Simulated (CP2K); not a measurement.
# C5H12S (tert-amyl mercaptan): IPEA1-xTB

What is the energy difference between two shapes of C5H12S (tert-amyl mercaptan) at IPEA1-xTB? 

Program for the calculation: CP2K 2026.2.

## Step 1: The system as given

The species is C5H12S (18 atoms), meant as a singlet with charge 0. As SMILES, `CCC(C)(C)S`. Geometry: relaxed at GFN2-xTB. This is one conformer, not always the lowest.

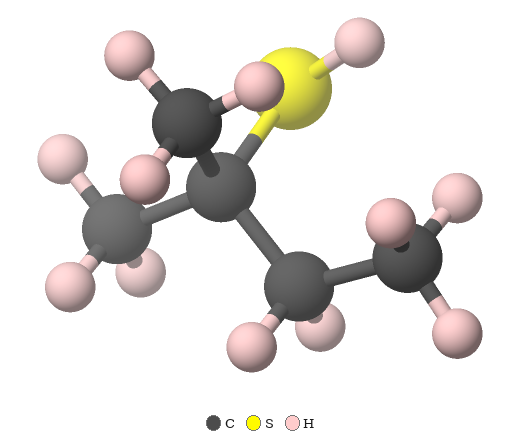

Viewed from a chosen angle; carbon dark grey, sulfur yellow, hydrogen pink.

## Step 2: Energy and gradient at IPEA1-xTB

File molecule.inp:

```
&GLOBAL
 PROJECT_NAME molecule
 RUN_TYPE ENERGY_FORCE
 PRINT_LEVEL MEDIUM
&END

&FORCE_EVAL
 METHOD QUICKSTEP
 &DFT
  # Quickstep
  &QS
   METHOD XTB
   EPS_DEFAULT 1.0E-10
   &XTB
    GFN_TYPE TBLITE
    &TBLITE
     METHOD IPEA1
    &END
    CHECK_ATOMIC_CHARGES F
   &END
  &END
  # isolated system
  &POISSON
   PERIODIC NONE
   POISSON_SOLVER ANALYTIC
  &END
  &SCF
   SCF_GUESS ATOMIC
   EPS_SCF 1.0E-06
   MAX_SCF 150
   ADDED_MOS 8
   &DIAGONALIZATION
    ALGORITHM STANDARD
   &END
   &MIXING
    METHOD DIRECT_P_MIXING
    ALPHA 0.4
   &END
  &END
  # extra output
  &PRINT
   &MOMENTS
    PERIODIC F
    REFERENCE COM
    MAX_MOMENT 1
   &END
   &MO ON
    ENERGIES T
    OCCUPATION_NUMBERS T
    NDIGITS 6
    &EACH
     QS_SCF 0
    &END
    ADD_LAST NUMERIC
   &END
   &HIRSHFELD OFF
   &END
  &END
 &END
 &SUBSYS
  # box in angstrom
  &CELL
   ABC 16.3 15.9 17.1
   PERIODIC NONE
  &END
  &COORD
   UNIT bohr
   C     -0.7994675     1.4111341    -3.5332587
   C      0.9580156    -0.1539749    -1.8724918
   C      0.0198988    -0.6639364     0.8208592
   C      1.9708332    -2.2502481     2.2345822
   C     -0.5437876     1.7466172     2.2867765
   S     -2.8821914    -2.6359034     0.7226313
   H     -2.6297240     0.4960342    -3.7326626
   H      0.0202201     1.6011649    -5.4080749
   H     -1.0759723     3.2974398    -2.7671260
   H      2.7800895     0.8108437    -1.7274175
   H      1.2861854    -1.9751417    -2.7882909
   H      1.2937065    -2.7075240     4.1210769
   H      3.7399570    -1.2135632     2.4026356
   H      2.3307693    -4.0097532     1.2337077
   H     -2.0399971     2.8400883     1.3978115
   H     -1.1350262     1.2870169     4.2017116
   H      1.1489913     2.9126538     2.3863462
   H     -4.4425005    -0.7929858     0.0211649
  &END
  &TOPOLOGY
   &CENTER_COORDINATES
   &END
  &END
 &END
 # extra output
 &PRINT
  &FORCES ON
  &END
 &END
&END
```

Run with:

```
$ OMP_NUM_THREADS=1 cp2k.psmp -i molecule.inp > molecule.out 2>&1
```

What it wrote:

```text
CP2K| version string:                                       CP2K version 2026.2
[...]
 GLOBAL| Method name                                                        CP2K
[...]
 GLOBAL| Run type                                                   ENERGY_FORCE
[...]
                             - Atoms:                                         18
[...]
                             - Spherical basis functions:                     58
[...]
 Number of electrons:                                                         38
[...]
  *** SCF run converged in    13 steps ***
[...]
  Fermi energy:                                                -0.23845927675436
[...]
 TB_DIPOLE| Moment [Debye]          0.71830682       1.13683566      -0.15092650
 TB_DIPOLE| Derivative [a.u.]       0.00000000       0.00000000       0.00000000
[...]
 ENERGY| Total FORCE_EVAL ( QS ) energy [hartree]            -22.649318365269949
 FORCES| Atomic forces [hartree/bohr]
 FORCES|   Atom     x               y               z               |f|
 FORCES|      1  7.78909265E-04 -2.22891993E-03  3.35295562E-03   4.10086516E-03
 FORCES|      2 -3.22172686E-03 -1.51776090E-03  4.10455389E-03   5.43419586E-03
 FORCES|      3 -3.25399385E-03 -4.64047320E-03 -9.24608847E-04   5.74259254E-03
 FORCES|      4 -7.27206209E-03  8.78325136E-04 -2.37756072E-03   7.70111272E-03
 FORCES|      5 -2.40263840E-04 -4.99161548E-03 -3.18581423E-03   5.92649679E-03
 FORCES|      6  5.25205576E-03  1.77076223E-02 -2.89085632E-03   1.86949466E-02
 FORCES|      7 -3.29785078E-03 -5.95409537E-04  2.97081115E-04   3.36431114E-03
 FORCES|      8  1.79207445E-03  4.90072327E-04 -3.72065351E-03   4.15872147E-03
 FORCES|      9 -1.00640070E-03  2.55840144E-03  1.66952944E-03   3.21645595E-03
 FORCES|     10  1.33084624E-03  1.67693668E-04 -1.08795171E-03   1.72711083E-03
 FORCES|     11  1.69030452E-03 -9.18221340E-04 -1.25524247E-03   2.29693131E-03
 FORCES|     12 -2.99928379E-04 -2.95774114E-04  2.69839465E-03   2.73107544E-03
 FORCES|     13  1.83645302E-03  9.76715921E-04  1.56581543E-04   2.08591742E-03
[...]
```

Wall time 0.26 s (1 thread of Arm Neoverse V2, shared host).

## Step 3: The distorted shape

File mol.inp:

```
&GLOBAL
   PROJECT mol
   RUN_TYPE ENERGY_FORCE
   PRINT_LEVEL MEDIUM
&END
&FORCE_EVAL
   METHOD QUICKSTEP
   &DFT
      # Quickstep
      &QS
         METHOD XTB
         EPS_DEFAULT 1.0E-10
         &XTB
            GFN_TYPE TBLITE
            &TBLITE
               METHOD IPEA1
            &END
            CHECK_ATOMIC_CHARGES F
         &END
      &END
      # cluster boundary conditions
      &POISSON
         PERIODIC NONE
         POISSON_SOLVER ANALYTIC
      &END
      &SCF
         SCF_GUESS ATOMIC
         EPS_SCF 1.0E-06
         MAX_SCF 150
         ADDED_MOS 8
         &DIAGONALIZATION
            ALGORITHM STANDARD
         &END
         &MIXING
            METHOD DIRECT_P_MIXING
            ALPHA 0.4
         &END
      &END
      # extra output
      &PRINT
         &MOMENTS
            PERIODIC F
            REFERENCE COM
            MAX_MOMENT 1
         &END
         &MO ON
            ENERGIES T
            OCCUPATION_NUMBERS T
            NDIGITS 6
            &EACH
               QS_SCF 0
            &END
            ADD_LAST NUMERIC
         &END
         &HIRSHFELD OFF
         &END
      &END
   &END
   &SUBSYS
      &CELL
         ABC 16.3 15.9 17.1
         PERIODIC NONE
      &END
      &COORD
         UNIT bohr
         C     -0.8268856     1.4809443    -3.5144919
         C      0.9769279    -0.1335734    -1.9013083
         C     -0.0078140    -0.6832040     0.8321655
         C      2.0410762    -2.2058471     2.2129543
         C     -0.4950591     1.7421366     2.2720366
         S     -2.8732095    -2.7130987     0.7210741
         H     -2.6224750     0.4883355    -3.8082044
         H      0.0004913     1.5994736    -5.4549307
         H     -1.0475640     3.3233933    -2.7348608
         H      2.7058119     0.8142716    -1.7734437
         H      1.3782056    -1.9588070    -2.8374578
         H      1.2562805    -2.6801551     4.0918070
         H      3.7492884    -1.1561628     2.3453202
         H      2.2912041    -4.0451477     1.2399438
         H     -2.0408570     2.7550771     1.4180751
         H     -1.0931177     1.2843467     4.2362539
         H      1.1631510     2.9590258     2.4200683
         H     -4.4608308    -0.8268062    -0.0170642
      &END
      &TOPOLOGY
         &CENTER_COORDINATES
         &END
      &END
   &END
   # extra output
   &PRINT
      &FORCES ON
      &END
   &END
&END
```

Run with:

```
$ OMP_NUM_THREADS=1 cp2k.psmp -i mol.inp > mol.out 2>&1
```

What it wrote:

```text
CP2K| version string:                                       CP2K version 2026.2
[...]
 GLOBAL| Method name                                                        CP2K
[...]
 GLOBAL| Run type                                                   ENERGY_FORCE
[...]
                             - Atoms:                                         18
[...]
                             - Spherical basis functions:                     58
[...]
 Number of electrons:                                                         38
[...]
  *** SCF run converged in    13 steps ***
[...]
  Fermi energy:                                                -0.23891247940174
[...]
 TB_DIPOLE| Moment [Debye]          0.67065093       1.16700307      -0.13227621
 TB_DIPOLE| Derivative [a.u.]       0.00000000       0.00000000       0.00000000
[...]
 ENERGY| Total FORCE_EVAL ( QS ) energy [hartree]            -22.638070577223331
 FORCES| Atomic forces [hartree/bohr]
 FORCES|   Atom     x               y               z               |f|
 FORCES|      1  1.56365006E-02 -3.95237529E-02 -2.93329707E-02   5.16434929E-02
 FORCES|      2 -4.94951459E-02 -2.62023608E-02  5.97868173E-03   5.63212022E-02
 FORCES|      3  2.33155453E-02 -3.46322928E-03 -1.97831133E-02   3.07730431E-02
 FORCES|      4 -4.91892349E-02 -3.23612506E-02  4.07933280E-04   5.88812176E-02
 FORCES|      5 -1.23034436E-02 -1.14630014E-02  2.37630295E-02   2.91111095E-02
 FORCES|      6 -5.19840270E-04  3.61236693E-02 -6.61374206E-03   3.67278002E-02
 FORCES|      7 -5.24832497E-04  7.67148103E-03  8.09789050E-03   1.11670453E-02
 FORCES|      8 -4.67578120E-03  6.00893534E-03  1.74858922E-02   1.90716192E-02
 FORCES|      9 -6.43103030E-03  1.69640514E-02  5.66600622E-03   1.90063363E-02
 FORCES|     10  3.96553259E-02  2.22813619E-02  5.95013653E-03   4.58738278E-02
 FORCES|     11 -6.53655014E-03  8.35695268E-03  2.63489937E-03   1.09319642E-02
 FORCES|     12  1.28245545E-02  4.65493155E-03 -5.03758046E-03   1.45435485E-02
 FORCES|     13  1.84484570E-02  7.33968704E-03  2.34844582E-03   1.99932931E-02
[...]
```

Run time: 0.24 s. Hardware: 1 thread of Arm Neoverse V2, shared host.

## Step 4: What came out

Level: IPEA1-xTB.

| quantity | value |
| --- | --- |
| first shape: total energy | -22.64932 Eh |
| first shape: dipole moment (from atomic charges alone) | 1.35 D |
| first shape: HOMO energy | -10.83 eV |
| first shape: LUMO energy | -5.61 eV |
| first shape: HOMO–LUMO gap | 5.22 eV |
| first shape: largest force on an atom | 0.961 eV/Å |
| distorted shape: total energy | -22.63807 Eh |
| distorted shape: dipole moment (from atomic charges alone) | 1.35 D |
| distorted shape: HOMO energy | -10.88 eV |
| distorted shape: LUMO energy | -5.62 eV |
| distorted shape: HOMO–LUMO gap | 5.26 eV |
| distorted shape: largest force on an atom | 3.028 eV/Å |
| energy change with the atoms displaced | 0.306 eV |

What this shows: With the atoms displaced the energy rises by 0.31 eV (29.5 kJ/mol). The first shape isn't relaxed at this level, so the change isn't measured from a minimum. The largest force (first shape) is 0.96 eV/Å: the shape isn't a stationary point for this species at this level. The dipole (first shape) comes from point charges on the atoms alone, without atomic dipoles, so it is partial. The dipole (distorted shape) comes from point charges on the atoms alone, without atomic dipoles, so it is partial.
